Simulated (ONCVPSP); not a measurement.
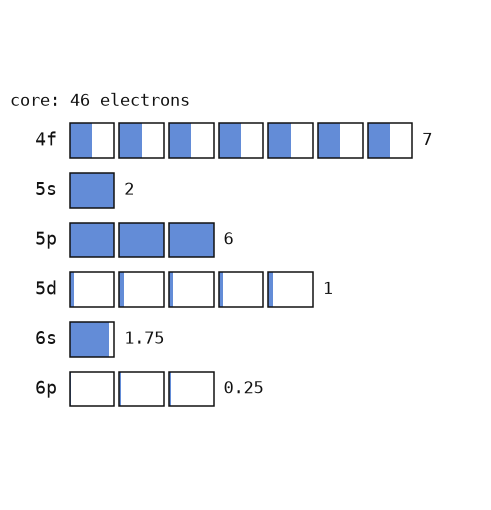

The valence shells of the reference configuration: a box for each of the 2l + 1 orbitals, shaded by the share of the shell that is filled, with the electron count at the right.

Gd: pseudopotential generation (part 1 of 2)

- system: gadolinium (Gd, Z = 64), core [Kr] 4d10, reference valence 4f7 5s2 5p6 5d1 6s1.75 6p0.25, valence charge 18.
- method: ONCV potential, LDA (Perdew-Wang 92), fully relativistic, made with ONCVPSP 4.0.1

**Log (extracts)**
```
ONCVPSP  (Optimized Norm-Conservinng Vanderbilt PSeudopotential)
relativistic version 4.0.1

#   n    l    f        energy (Ha)
    1    0    2.00    -1.8376546D+03
    2    0    2.00    -3.0332034D+02
    2    1    6.00    -2.6257296D+02    -2.8811575D+02
    3    0    2.00    -6.7233129D+01
    3    1    6.00    -5.5395209D+01    -6.0632459D+01
    3    2   10.00    -4.2818180D+01    -4.3960296D+01
    4    0    2.00    -1.3532653D+01
    4    1    6.00    -9.7916802D+00    -1.0964001D+01
    4    2   10.00    -5.3410398D+00    -5.5529819D+00
    4    3    7.00    -3.2662553D-01    -3.5449574D-01
    5    0    2.00    -1.8420759D+00
    5    1    6.00    -9.6988765D-01    -1.1319696D+00
    5    2    1.00    -1.0479667D-01    -1.1494980D-01
    6    0    1.75    -1.6430978D-01
    6    1    0.25    -5.4586750D-02    -6.4188913D-02

Reference configufation results
  iterations    30
  all-electron total energy (Ha)   -1.12725003D+04

Begin loop to  construct optimized pseudo wave functions
and semi-local pseudopoentials for all angular momenta

   Wellstate for l =  0  n =  8 kap= -1
     eigenvalue =   2.0357
     asymptotic potential =   2.5357
     half-point radius =  4.6088

Calculating optimized projector #   1

 for l=   0

    Fraction of norm inside rc  0.951074
    Optimizing pswf for qcut=   5.10 a_B^-1,  ecut=  13.00 Ha
    Residual kinetic energy error=  3.64D-05 Ha

    Energy error per electron        Cutoff
         Ha          eV             Ha
         0.01000     0.27211        6.98
         0.00100     0.02721       10.00
         0.00010     0.00272       12.00
         0.00001     0.00027       24.47

Calculating optimized projector #   2

 for l=   0

    Fraction of norm inside rc  0.064046
    Optimizing pswf for qcut=   5.10 a_B^-1,  ecut=  13.00 Ha
    Residual kinetic energy error=  4.12D-05 Ha

    Energy error per electron        Cutoff
         Ha          eV             Ha
         0.01000     0.27211        3.06
         0.00100     0.02721        9.29
         0.00010     0.00272       12.00
         0.00001     0.00027       20.42

Calculating optimized projector #   3

 for l=   0

    Fraction of norm inside rc  0.120672
    Optimizing pswf for qcut=   5.10 a_B^-1,  ecut=  13.00 Ha
    Residual kinetic energy error=  6.49D-04 Ha

    Energy error per electron        Cutoff
         Ha          eV             Ha
         0.01000     0.27211        8.96
         0.00100     0.02721       12.45
         0.00010     0.00272       20.87
         0.00001     0.00027       37.82

Calculating optimized projector #   1

 for l=   1

    Fraction of norm inside rc  0.983516
    Optimizing pswf for qcut=   4.50 a_B^-1,  ecut=  10.12 Ha
    Residual kinetic energy error=  4.53D-07 Ha

    Energy error per electron        Cutoff
         Ha          eV             Ha
         0.01000     0.27211        5.08
         0.00100     0.02721        6.61
         0.00010     0.00272        7.94
         0.00001     0.00027        8.85

Calculating optimized projector #   2

 for l=   1

    Fraction of norm inside rc  0.076808
    Optimizing pswf for qcut=   4.50 a_B^-1,  ecut=  10.12 Ha
    Residual kinetic energy error=  6.18D-08 Ha

    Energy error per electron        Cutoff
         Ha          eV             Ha
         0.01000     0.27211        3.36
         0.00100     0.02721        5.21
         0.00010     0.00272        6.76
         0.00001     0.00027        8.09

Calculating optimized projector #   1

 for l=   1

    Fraction of norm inside rc  0.990519
    Optimizing pswf for qcut=   4.50 a_B^-1,  ecut=  10.12 Ha
    Residual kinetic energy error=  9.76D-07 Ha

    Energy error per electron        Cutoff
         Ha          eV             Ha
         0.01000     0.27211        5.45
         0.00100     0.02721        6.94
         0.00010     0.00272        8.21
         0.00001     0.00027        9.13

Calculating optimized projector #   2

 for l=   1

    Fraction of norm inside rc  0.104743
    Optimizing pswf for qcut=   4.50 a_B^-1,  ecut=  10.12 Ha
    Residual kinetic energy error=  3.54D-07 Ha

    Energy error per electron        Cutoff
         Ha          eV             Ha
         0.01000     0.27211        3.86
         0.00100     0.02721        5.84
         0.00010     0.00272        7.37
         0.00001     0.00027        8.59

   Wellstate for l =  2  n =  6 kap= -3
     eigenvalue =   0.3952
     asymptotic potential =   0.8952
     half-point radius =  6.0057

   Wellstate for l =  2  n =  7 kap= -3
     eigenvalue =   0.8952
     asymptotic potential =   1.3952
     half-point radius =  6.5011

Calculating optimized projector #   1

 for l=   2

    Fraction of norm inside rc  0.317461
    Optimizing pswf for qcut=   5.21 a_B^-1,  ecut=  13.55 Ha
    Residual kinetic energy error=  8.86D-07 Ha

    Energy error per electron        Cutoff
         Ha          eV             Ha
         0.01000     0.27211        5.92
         0.00100     0.02721        8.27
         0.00010     0.00272       10.37
         0.00001     0.00027       11.93

Calculating optimized projector #   2

 for l=   2

    Fraction of norm inside rc  0.166673
    Optimizing pswf for qcut=   5.21 a_B^-1,  ecut=  13.55 Ha
    Residual kinetic energy error=  9.77D-07 Ha

    Energy error per electron        Cutoff
         Ha          eV             Ha
         0.01000     0.27211        5.98
         0.00100     0.02721        8.34
         0.00010     0.00272       10.44
         0.00001     0.00027       12.02

Calculating optimized projector #   3

 for l=   2

    Fraction of norm inside rc  0.108079
    Optimizing pswf for qcut=   5.21 a_B^-1,  ecut=  13.55 Ha
    Residual kinetic energy error=  2.56D-06 Ha

    Energy error per electron        Cutoff
         Ha          eV             Ha
         0.01000     0.27211        6.28
         0.00100     0.02721        8.61
         0.00010     0.00272       10.71
         0.00001     0.00027       12.46

   Wellstate for l =  2  n =  6 kap=  2
     eigenvalue =   0.3851

   Wellstate for l =  2  n =  7 kap=  2
     eigenvalue =   0.8883

Calculating optimized projector #   1

 for l=   2

    Fraction of norm inside rc  0.342653
    Optimizing pswf for qcut=   5.21 a_B^-1,  ecut=  13.55 Ha
    Residual kinetic energy error=  1.76D-06 Ha

    Energy error per electron        Cutoff
         Ha          eV             Ha
         0.01000     0.27211        6.27
         0.00100     0.02721        8.63
         0.00010     0.00272       10.72
         0.00001     0.00027       12.42

Calculating optimized projector #   2

 for l=   2

    Fraction of norm inside rc  0.165297
    Optimizing pswf for qcut=   5.21 a_B^-1,  ecut=  13.55 Ha
    Residual kinetic energy error=  1.88D-06 Ha

    Energy error per electron        Cutoff
         Ha          eV             Ha
         0.01000     0.27211        6.23
         0.00100     0.02721        8.63
         0.00010     0.00272       10.74
         0.00001     0.00027       12.47

Calculating optimized projector #   3

 for l=   2

    Fraction of norm inside rc  0.106636
    Optimizing pswf for qcut=   5.21 a_B^-1,  ecut=  13.55 Ha
    Residual kinetic energy error=  3.33D-06 Ha

    Energy error per electron        Cutoff
         Ha          eV             Ha
         0.01000     0.27211        6.48
         0.00100     0.02721        8.90
         0.00010     0.00272       11.01
         0.00001     0.00027       12.86

   Wellstate for l =  3  n =  5 kap= -4
     eigenvalue =   1.2734
     asymptotic potential =   1.7734
     half-point radius =  2.7857

   Wellstate for l =  3  n =  6 kap= -4
     eigenvalue =   2.8734
     asymptotic potential =   3.3734
     half-point radius =  3.0578

Calculating optimized projector #   1

 for l=   3

    Fraction of norm inside rc  0.901587
    Optimizing pswf for qcut=  12.90 a_B^-1,  ecut=  83.20 Ha
    Residual kinetic energy error=  7.92D-07 Ha

    Energy error per electron        Cutoff
         Ha          eV             Ha
         0.01000     0.27211       56.48
         0.00100     0.02721       64.63
         0.00010     0.00272       71.13
         0.00001     0.00027       76.12

Calculating optimized projector #   2

 for l=   3

    Fraction of norm inside rc  0.123420
    Optimizing pswf for qcut=  12.90 a_B^-1,  ecut=  83.20 Ha
    Residual kinetic energy error=  1.06D-06 Ha

    Energy error per electron        Cutoff
         Ha          eV             Ha
         0.01000     0.27211       55.21
         0.00100     0.02721       64.82
         0.00010     0.00272       72.37
         0.00001     0.00027       78.06

Calculating optimized projector #   3

 for l=   3

    Fraction of norm inside rc  0.142768
    Optimizing pswf for qcut=  12.90 a_B^-1,  ecut=  83.20 Ha
    Residual kinetic energy error=  5.31D-06 Ha

    Energy error per electron        Cutoff
         Ha          eV             Ha
         0.01000     0.27211       58.75
         0.00100     0.02721       68.49
         0.00010     0.00272       75.76
         0.00001     0.00027       81.91

   Wellstate for l =  3  n =  5 kap=  3
     eigenvalue =   1.2455

   Wellstate for l =  3  n =  6 kap=  3
     eigenvalue =   2.8678

Calculating optimized projector #   1

 for l=   3

    Fraction of norm inside rc  0.907094
    Optimizing pswf for qcut=  12.90 a_B^-1,  ecut=  83.20 Ha
    Residual kinetic energy error=  6.40D-07 Ha

    Energy error per electron        Cutoff
         Ha          eV             Ha
         0.01000     0.27211       56.61
         0.00100     0.02721       64.75
         0.00010     0.00272       71.22
         0.00001     0.00027       76.18

Calculating optimized projector #   2

 for l=   3

    Fraction of norm inside rc  0.122818
    Optimizing pswf for qcut=  12.90 a_B^-1,  ecut=  83.20 Ha
    Residual kinetic energy error=  1.10D-06 Ha

    Energy error per electron        Cutoff
         Ha          eV             Ha
         0.01000     0.27211       55.29
         0.00100     0.02721       64.91
         0.00010     0.00272       72.44
         0.00001     0.00027       78.13

Calculating optimized projector #   3

 for l=   3

    Fraction of norm inside rc  0.144256
    Optimizing pswf for qcut=  12.90 a_B^-1,  ecut=  83.20 Ha
    Residual kinetic energy error=  5.52D-06 Ha

    Energy error per electron        Cutoff
         Ha          eV             Ha
         0.01000     0.27211       58.89
         0.00100     0.02721       68.60
         0.00010     0.00272       75.86
         0.00001     0.00027       82.01

Construct Vanderbilt / Kleinmman-Bylander projectors

B matrix Hermiticity error, ll=  0  kap= -1
   1   2    1.4444D-04
   1   3    3.9764D-04
   2   3   -8.5883D-05

  Orthonormal projector coefficients  1.6497E+01  3.8961E+00  6.1034E-01

B matrix Hermiticity error, ll=  1  kap= -2
   1   2    4.2834D-05

  Orthonormal projector coefficients  8.1316E+00  7.3074E-01

B matrix Hermiticity error, ll=  1  kap=  1
   1   2    5.6592D-05

  Orthonormal projector coefficients  3.7462E+01  3.1878E+00

B matrix Hermiticity error, ll=  2  kap= -3
   1   2    2.7670D-05
   1   3   -5.1087D-05
   2   3    2.1592D-05

  Orthonormal projector coefficients  6.5666E+00  2.6412E+00  3.5510E-01

B matrix Hermiticity error, ll=  2  kap=  2
   1   2    2.9004D-05
   1   3   -5.3370D-05
   2   3    2.1684D-05

  Orthonormal projector coefficients  6.5026E+00  1.8049E+00  3.3798E-01

B matrix Hermiticity error, ll=  3  kap= -4
   1   2    3.6230D-04
   1   3   -5.6886D-04
   2   3    1.6132D-04

  Orthonormal projector coefficients -1.7029E+01 -8.5752E+00 -1.9538E+00

B matrix Hermiticity error, ll=  3  kap=  3
   1   2    3.6797D-04
   1   3   -5.7843D-04
   2   3    1.6130D-04

  Orthonormal projector coefficients -1.7070E+01 -8.6183E+00 -1.9682E+00

 Orthonormal scalar projector coefficients, l =  1
  1.6672E+01  2.7341E+00  5.1932E-02  1.9547E-04

 Orthonormal spin-orbit projector coefficients, l =  1
 -2.1456E+01  2.1327E-01  5.7656E-02 -7.0157E-03

 Orthonormal scalar projector coefficients, l =  2
  6.5221E+00  2.3059E+00  3.5957E-01  8.0196E-03  3.9464E-04  1.0130E-05

 Orthonormal spin-orbit projector coefficients, l =  2
  4.9604E-01 -1.6293E-01  3.9815E-02 -1.1000E-02  5.3275E-03 -2.7240E-04

 Orthonormal scalar projector coefficients, l =  3
 -1.7047E+01 -8.5937E+00 -1.9600E+00 -1.2438E-06 -4.6945E-08 -1.5319E-08

 Orthonormal spin-orbit projector coefficients, l =  3
  1.8783E-02  1.1349E-02 -2.9054E-03  8.5708E-04 -9.9398E-06 -1.8029E-06

Model core correction analysis
  based on d2Exc/dn_idn_j

d2excae - all-electron derivatives

   -1.775092D-02   -1.008336D-02   -7.631717D-03   -2.595130D-03
   -9.316526D-04   -3.863991D-04
   -1.008329D-02   -1.867644D-02   -1.641020D-02   -6.489079D-03
   -1.459706D-03   -6.620778D-04
   -7.631669D-03   -1.641021D-02   -1.627415D-02   -8.663055D-03
   -2.261454D-03   -7.624655D-04
   -2.595102D-03   -6.489075D-03   -8.663002D-03   -9.272171D-03
   -4.648037D-03   -1.228844D-03
   -9.316410D-04   -1.459696D-03   -2.261399D-03   -4.648056D-03
   -3.751847D-03   -1.072442D-03
   -3.863997D-04   -6.620851D-04   -7.624708D-04   -1.228936D-03
   -1.072550D-03   -3.367356D-04

d2excps - pseudofunction derivatives with no core correction

   -4.448891D-02   -2.415945D-02   -1.604696D-02   -4.146901D-03
   -2.103615D-03   -8.865107D-04
   -2.415989D-02   -2.517081D-02   -2.156265D-02   -8.778719D-03
   -2.056007D-03   -8.888359D-04
   -1.604717D-02   -2.156262D-02   -2.191749D-02   -1.191981D-02
   -3.012465D-03   -1.013062D-03
   -4.146869D-03   -8.778697D-03   -1.191970D-02   -1.237060D-02
   -5.981004D-03   -1.570173D-03
   -2.103656D-03   -2.056012D-03   -3.012341D-03   -5.981103D-03
   -4.778222D-03   -1.351590D-03
   -8.865395D-04   -8.888559D-04   -1.013078D-03   -1.570403D-03
   -1.351844D-03   -4.235615D-04

rms 2nd derivative error    6.316635E-03

Polynomial model core charge

d2excps - pseudofunction derivatives with core correction

   -2.760902D-02   -1.678834D-02   -1.220358D-02   -3.629195D-03
   -1.466412D-03   -6.435427D-04
   -1.678831D-02   -2.024798D-02   -1.898888D-02   -8.309062D-03
   -1.664134D-03   -7.423780D-04
   -1.220349D-02   -1.898878D-02   -2.019768D-02   -1.154658D-02
   -2.833964D-03   -9.226230D-04
   -3.629122D-03   -8.309007D-03   -1.154644D-02   -1.226685D-02
   -5.953843D-03   -1.553127D-03
   -1.466389D-03   -1.664096D-03   -2.833836D-03   -5.953942D-03
   -4.744000D-03   -1.340566D-03
   -6.435475D-04   -7.423891D-04   -9.226364D-04   -1.553357D-03
   -1.340820D-03   -4.184617D-04

rms 2nd derivative error    2.890047E-03

Pseudoatom total energy -109.220239

Diagnostic tests using Vanderbilt-Kleinman-Bylander pseudopotentials
  relativistic with J = L +/- 1/2 projectors

   l  kap   rcore       rmatch      e in        delta e    norm test   slope test

   0  -1   2.1525917   2.2179490  -1.8420759   0.0000009   1.0001453   1.0001387
   0  -1   2.1525917   2.2179490  -0.1643098   0.0000015   1.0000259   1.0000227
   0  -1   2.1525917   2.2179490   2.0356902  -0.0000067   1.0004098   1.0004098

   1  -2   3.1005482   3.1946875  -0.9698877   0.0000003   1.0000887   1.0000844
   1   1   3.1005482   3.1946875  -1.1319696   0.0000007   1.0000870   1.0000793
   1  -2   3.1005482   3.1946875  -0.0545867   0.0000002   1.0000103   1.0000078
   1   1   3.1005482   3.1946875  -0.0641889   0.0000008   1.0000147   1.0000125

   2  -3   2.0520022   2.1143054  -0.1047967   0.0000009   1.0000357   1.0001773
   2   2   2.0520022   2.1143054  -0.1149498   0.0000072   1.0000453   1.0000240
   2  -3   2.0520022   2.1143054   0.3952033   0.0000083   1.0001389   1.0001389
   2   2   2.0520022   2.1143054   0.3883338   0.0000060   1.0001411   1.0001411
   2  -3   2.0520022   2.1143054   0.8952033   0.0000021   1.0001903   1.0001903
   2   2   2.0520022   2.1143054   0.8892820   0.0000007   1.0001911   1.0001911

   3  -4   1.5034286   1.5490760  -0.3266255  -0.0000070   1.0002746   1.0003058
   3   3   1.5034286   1.5490760  -0.3544957   0.0000025   1.0003037   1.0002691
   3  -4   1.5034286   1.5490760   1.2733745   0.0000403   1.0003861   1.0003861
   3   3   1.5034286   1.5490760   1.2677592   0.0000543   1.0003798   1.0003798
   3  -4   1.5034286   1.5490760   2.8733745   0.0000922   1.0003626   1.0003626
   3   3   1.5034286   1.5490760   2.8685082   0.0001070   1.0003626   1.0003626

Diagnostic tests using Vanderbilt-Kleinman-Bylander pseudopotentials
  relativistic with scalar and spin-orbit non-local projectors

   l  kap   rcore       rmatch      e in        delta e    norm test   slope test

   0  -1   2.1525917   2.2179490  -1.8420759   0.0000009   1.0001453   1.0001387
   0  -1   2.1525917   2.2179490  -0.1643098   0.0000015   1.0000259   1.0000227
   0  -1   2.1525917   2.2179490   2.0356902  -0.0000067   1.0004098   1.0004098

   1  -2   3.1005482   3.1946875  -0.9698877   0.0001082   1.0003123   1.0003799
   1   1   3.1005482   3.1946875  -1.1319696  -0.0001767   0.9995361   0.9994308
   1  -2   3.1005482   3.1946875  -0.0545867   0.0000096   1.0001528   0.9998780
   1   1   3.1005482   3.1946875  -0.0641889  -0.0000426   0.9995363   1.0007538

   2  -3   2.0520022   2.1143054  -0.1047967  -0.0000209   0.9999883   0.9990510
   2   2   2.0520022   2.1143054  -0.1149498  -0.0000347   0.9999626   0.9986430
   2  -3   2.0520022   2.1143054   0.3952033  -0.0000498   1.0001297   1.0001297
   2   2   2.0520022   2.1143054   0.3883338  -0.0000813   1.0001107   1.0001107
   2  -3   2.0520022   2.1143054   0.8952033  -0.0000430   1.0001736   1.0001736
   2   2   2.0520022   2.1143054   0.8892820  -0.0000537   1.0001573   1.0001573

   3  -4   1.5034286   1.5490760  -0.3266255  -0.0000052   1.0002754   1.0003081
   3   3   1.5034286   1.5490760  -0.3544957   0.0000003   1.0003029   1.0002666
   3  -4   1.5034286   1.5490760   1.2733745   0.0000407   1.0003855   1.0003855
   3   3   1.5034286   1.5490760   1.2677592   0.0000540   1.0003803   1.0003803
   3  -4   1.5034286   1.5490760   2.8733745   0.0000945   1.0003622   1.0003622
   3   3   1.5034286   1.5490760   2.8685082   0.0001047   1.0003632   1.0003632

Ghost test for J = L + 1/2

 Testing for bound ghosts
   n   l    E NL Schr. Eq   E Basis Diag.   E Cutoff

   1   0       -1.842075       -1.842073     57.10
   2   0       -0.164308       -0.135453     57.10

   2   1       -0.969887       -0.969873     31.84
   3   1       -0.054587       -0.041028     31.84

   3   2       -0.104796       -0.092799     61.04

   4   3       -0.326633       -0.326125    270.54

 Testing for highly-localized positive-energy ghosts
       l    <radius>/rc     E Basis Diag.   E Cutoff

       0        0.163014        2.316624     57.10  WARNING - GHOST(+)

       1        0.750677        3.154295     31.84  WARNING - GHOST(+)

Ghost test for J = L - 1/2

 Testing for bound ghosts
   n   l    E NL Schr. Eq   E Basis Diag.   E Cutoff

   1   0       -1.842075       -1.842073     57.10
   2   0       -0.164308       -0.135453     57.10

   2   1       -1.131969       -1.131952     31.84
   3   1       -0.064188       -0.053858     31.84

   3   2       -0.114943       -0.104555     61.04

   4   3       -0.354493       -0.354063    270.54

 Testing for highly-localized positive-energy ghosts
       l    <radius>/rc     E Basis Diag.   E Cutoff

       0        0.163014        2.316624     57.10  WARNING - GHOST(+)

       1        0.238845       35.827085     31.84  WARNING - GHOST(+)

Test configuration 0
```

(Continued in part 2.) Outcome of the run: generated, with a spurious state above the valence levels.

Run time: the ONCVPSP run behind this took 14 s on one thread (processor not recorded).
